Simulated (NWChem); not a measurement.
Run report: O3, NMR shielding calculation

System: O3, SMILES O=[O+][O-].
Method: PBE0/6-311+G**, RKS (NWChem 7.3.0).

The geometry comes from this level: PBE0-D4/def2-TZVP.

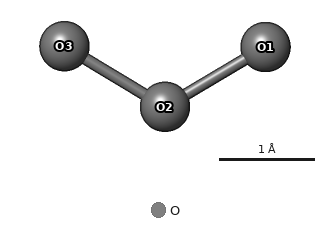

Fig. 1: The structure as given in the input (ball-and-stick view, seen at a tilt; atoms are numbered from 1 in the order of the input). Bond lengths as drawn: O–O 1.24 Å.

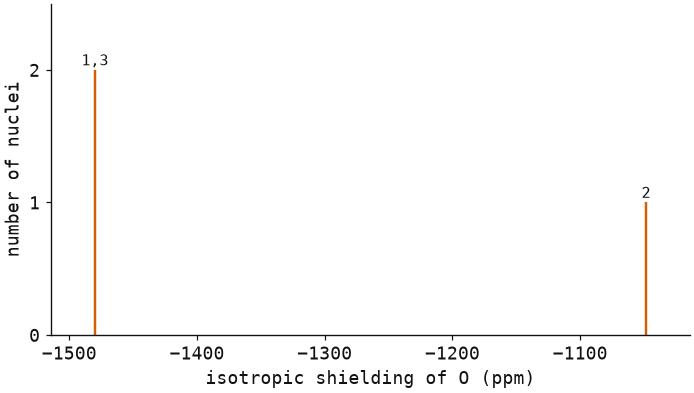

Fig. 2: Isotropic shieldings of the oxygen nuclei in this fixed geometry, labelled by atom number; shielding grows to the right, so chemical shift grows to the left. The least shielded is O1 (−1480.0 ppm), the most shielded O2 (−1048.4 ppm).

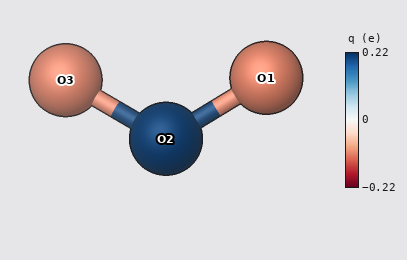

Fig. 3: Löwdin charges, as the colour of each atom (ball-and-stick view, seen on its broad side; atoms are numbered from 1 in the order of the input). By element: O −0.11 to +0.21 e.

These pictures come from the run below.

**Input file**
```
start geom
title "O3 PBE0"
memory total 2200 mb

geometry units bohr noautosym nocenter noautoz
  O   1.60381056 -1.01270423  0.77384285
  O  -0.43255831 -0.60017702 -0.30122234
  O  -1.17125225  1.61288125 -0.47262050
end

basis "ao basis" spherical bse
  * library 6-311+G**
end

dft
  xc pbe0
  grid xfine
  convergence energy 1e-08
  iterations 100
  mulliken
  print low
end

property
  shielding
end

task dft property
```

Command:
```bash
nwchem geom.nw > geom.out
```

**Log**
```
Northwest Computational Chemistry Package (NWChem) 7.3.0
             --------------------------------------------------------

           Job information
           ---------------

    nwchem branch   = 7.3.0
    use scalapack   = T
    input           = geom.nw
    prefix          = geom.
    data base       = ./geom.db
    status          = startup
    nproc           =        1

           Memory information
           ------------------

    heap     =     72089600 doubles =      550.0 Mbytes
    stack    =     72089597 doubles =      550.0 Mbytes
    global   =    144179200 doubles =     1100.0 Mbytes (distinct from heap & stack)
    total    =    288358397 doubles =     2200.0 Mbytes
    verify   = yes
    hardfail = no

           Directory information
           ---------------------

  0 permanent = .
  0 scratch   = .

                                NWChem Input Module
                                -------------------

                                      O3 PBE0
                                      -------

                             Geometry "geometry" -> ""
                             -------------------------

 Output coordinates in a.u. (scale by  1.000000000 to convert to a.u.)

  No.       Tag          Charge          X              Y              Z
 ---- ---------------- ---------- -------------- -------------- --------------
    1 O                    8.0000     1.60381056    -1.01270423     0.77384285
    2 O                    8.0000    -0.43255831    -0.60017702    -0.30122234
    3 O                    8.0000    -1.17125225     1.61288125    -0.47262050

      Atomic Mass
      -----------

      O                 15.994910

 Effective nuclear repulsion energy (a.u.)      70.6416483513

            Nuclear Dipole moment (a.u.)
            ----------------------------
        X                 Y               Z
 ---------------- ---------------- ----------------
     0.0000000000     0.0000000000     0.0000000800

            XYZ format geometry
            -------------------
     3
 geometry
 O                     0.84870006    -0.53590004     0.40950003
 O                    -0.22890002    -0.31760002    -0.15940001
 O                    -0.61980004     0.85350006    -0.25010002

 ==============================================================================
                                internuclear distances
 ------------------------------------------------------------------------------
       center one      |      center two      | atomic units |       a.u.
 ------------------------------------------------------------------------------
    2 O                |   1 O                |     2.33939  |     2.33939
    3 O                |   2 O                |     2.33937  |     2.33937
 ------------------------------------------------------------------------------
                         number of included internuclear distances:          2
 ==============================================================================

 ==============================================================================
                                 internuclear angles
 ------------------------------------------------------------------------------
        center 1       |       center 2       |       center 3       |  degrees
 ------------------------------------------------------------------------------
    1 O                |   2 O                |   3 O                |   118.38
 ------------------------------------------------------------------------------
                            number of included internuclear angles:          1
 ==============================================================================

 Summary of "ao basis" -> "" (spherical)
 ------------------------------------------------------------------------------
       Tag                 Description            Shells   Functions and Types
 ---------------- ------------------------------  ------  ---------------------
 *                         6-311+G**                  on all atoms

                              NWChem Property Module
                              ----------------------

                                      O3 PBE0

  itol2e modified to match energy
  convergence criterion.

                                 NWChem DFT Module
                                 -----------------

                                      O3 PBE0

                      Basis "ao basis" -> "ao basis" (spherical)
                      -----
  [basis functions not shown]

 Summary of "ao basis" -> "ao basis" (spherical)
 ------------------------------------------------------------------------------
       Tag                 Description            Shells   Functions and Types
 ---------------- ------------------------------  ------  ---------------------
 O                         6-311+G**                10       22   5s4p1d

  Caching 1-el integrals
   Time after variat. SCF:      0.1

     ---------------------------------------------
      Total Density - Mulliken Population Analysis
     ---------------------------------------------

    Atom       Charge   Shell Charges
 -----------   ------   -------------------------------------------------------
    1 O    8     8.41   1.08  0.91  0.91  1.07  2.07  0.86  1.43 -0.06  0.13  0.01
    2 O    8     7.17   1.08  0.91  0.68  1.00  1.66  0.78  1.03 -0.10  0.08  0.05
    3 O    8     8.41   1.08  0.91  0.91  1.07  2.07  0.86  1.43 -0.06  0.13  0.01
   Time prior to 1st pass:      0.1

           Memory utilization after 1st SCF pass:
           Heap Space remaining (MW):       36.59            36588280
          Stack Space remaining (MW):       72.09            72089108

   convergence    iter        energy       DeltaE   RMS-Dens  Diis-err    time
 ---------------- ----- ----------------- --------- --------- ---------  ------
 d= 0,ls=0.0,diis     1   -225.0516581285 -2.96D+02  2.01D-02  2.43D+00     0.9
 d= 0,ls=0.0,diis     2   -224.6598469874  3.92D-01  1.31D-02  7.65D+00     1.6
 d= 0,ls=0.0,diis     3   -225.2386760132 -5.79D-01  2.20D-03  7.19D-02     2.3
 d= 0,ls=0.0,diis     4   -225.2432303261 -4.55D-03  6.84D-04  1.21D-02     2.9
 d= 0,ls=0.0,diis     5   -225.2441836215 -9.53D-04  6.61D-05  4.74D-05     3.7
  Resetting Diis
 d= 0,ls=0.0,diis     6   -225.2441860554 -2.43D-06  4.39D-05  1.36D-05     4.4
 d= 0,ls=0.0,diis     7   -225.2441855382  5.17D-07  1.20D-04  1.91D-05     5.1
 d= 0,ls=0.0,diis     8   -225.2441571636  2.84D-05  9.64D-05  3.12D-04     5.9
 d= 0,ls=0.0,diis     9   -225.2441873963 -3.02D-05  1.01D-06  6.75D-09     6.6
 d= 0,ls=0.0,diis    10   -225.2441873968 -5.52D-10  3.75D-07  6.37D-10     7.3

         Total DFT energy =     -225.244187396846
      One electron energy =     -448.806279517981
           Coulomb energy =      178.227619516531
    Exchange-Corr. energy =      -25.307175746691
 Nuclear repulsion energy =       70.641648351296

 Numeric. integr. density =       23.999999994337

     Total iterative time =      7.2s

     ---------------------------------------------
      Total Density - Mulliken Population Analysis
     ---------------------------------------------

    Atom       Charge   Shell Charges
 -----------   ------   -------------------------------------------------------
    1 O    8     8.13   1.08  0.91  0.91  1.08  1.96  0.89  1.19 -0.03  0.11  0.02
    2 O    8     7.74   1.08  0.91  0.90  1.09  2.00  0.77  0.98 -0.11  0.06  0.06
    3 O    8     8.13   1.08  0.91  0.91  1.08  1.96  0.89  1.19 -0.03  0.11  0.02

     -------------------------------------------
      Total Density - Lowdin Population Analysis
     -------------------------------------------

    Atom       Charge   Shell Charges
 -----------   ------   -------------------------------------------------------
    1 O    8     8.11   1.03  0.95  0.93  0.95  1.94  0.61  1.30  0.14  0.22  0.04
    2 O    8     7.79   1.03  0.95  0.91  0.90  1.89  0.49  1.15  0.13  0.23  0.11
    3 O    8     8.11   1.03  0.95  0.93  0.95  1.94  0.61  1.30  0.14  0.22  0.04

          -----------------------------------------
          Chemical Shielding Tensors (GIAO, in ppm)
          -----------------------------------------

                                NWChem CPHF Module
                                ------------------

  scftype          =     RHF
  nclosed          =       12
  nopen            =        0
  variables        =      648
  # of vectors     =        3
  tolerance        = 0.10D-03
  level shift      = 0.00D+00
  max iterations   =       50
  max subspace     =       30

 SCF residual:    4.2709662146831465E-005

Iterative solution of linear equations
  No. of variables      648
  No. of equations        3
  Maximum subspace       30
        Iterations       50
       Convergence  1.0D-04
        Start time     13.8

   iter   nsub   residual    time
   ----  ------  --------  ---------
     1      3    1.66D+00      15.7
     2      6    2.34D-01      17.5
     3      9    5.23D-02      19.3
     4     12    2.40D-03      21.2
     5     15    1.90D-04      23.1
     6     18    8.44D-06      25.0

 Wrote CPHF data to ./geom.shieldcphf

 Calc. par tensor-> nonrel
      Atom:    1  O
        Diamagnetic
    408.1257     -7.5985     12.0265
     -7.5985    381.2542     -4.5470
     12.0265     -4.5470    390.8956

        Paramagnetic
  -2521.1454    703.5424  -1071.4510
    703.5424  -2097.4796    210.4359
  -1071.4510    210.4359  -1001.5971

        Total Shielding Tensor
  -2113.0197    695.9438  -1059.4246
    695.9438  -1716.2254    205.8889
  -1059.4246    205.8889   -610.7015

           isotropic =   -1479.9822
          anisotropy =   -2347.2053

          Principal Components and Axis System
                 1           2           3
            -3044.7857  -1344.6887    -50.4722

      1         0.7918      0.3784     -0.4794
      2        -0.4744      0.8754     -0.0924
      3         0.3847      0.3006      0.8727

      Atom:    2  O
        Diamagnetic
    393.1083     -8.1434      8.8274
     -8.1434    395.0309     -2.4019
      8.8274     -2.4019    380.0658

        Paramagnetic
  -1777.2335    846.7182   -713.4384
    846.7182  -1860.7916    301.4708
   -713.4384    301.4708   -675.3977

        Total Shielding Tensor
  -1384.1252    838.5748   -704.6110
    838.5748  -1465.7607    299.0689
   -704.6110    299.0689   -295.3319

           isotropic =   -1048.4059
          anisotropy =   -2168.4407

          Principal Components and Axis System
                 1           2           3
            -2494.0331   -711.2795     60.0948

      1        -0.6906      0.5415     -0.4794
      2         0.6534      0.7514     -0.0924
      3        -0.3102      0.3771      0.8727

      Atom:    3  O
        Diamagnetic
    385.4866    -12.5949     -0.9405
    -12.5949    410.9746     -4.1436
     -0.9405     -4.1436    383.8143

        Paramagnetic
  -1958.7909    827.6559   -749.3614
    827.6559  -2835.7183    200.4174
   -749.3614    200.4174   -825.6845

        Total Shielding Tensor
  -1573.3044    815.0610   -750.3019
    815.0610  -2424.7437    196.2738
   -750.3019    196.2738   -441.8702

           isotropic =   -1479.9728
          anisotropy =   -2347.2583

          Principal Components and Axis System
                 1           2           3
            -3044.8116  -1344.6547    -50.4519

      1        -0.5563      0.6787     -0.4794
      2         0.8011      0.5913     -0.0924
      3        -0.2208      0.4355      0.8727

 Task  times  cpu:       25.1s     wall:       25.1s
 Total times  cpu:       25.1s     wall:       25.1s
```

**Summary**

| quantity | value |
| --- | --- |
| outcome | converged |
| total energy | −225.244187 hartree |
| isotropic shielding, O | −1480.0 to −1048.4 ppm |
| hardware | 1 thread of Intel Xeon (Sapphire Rapids), 16 GiB of memory available, shared host |
| wall time | 26 s |
| peak memory | 0.12 GiB |
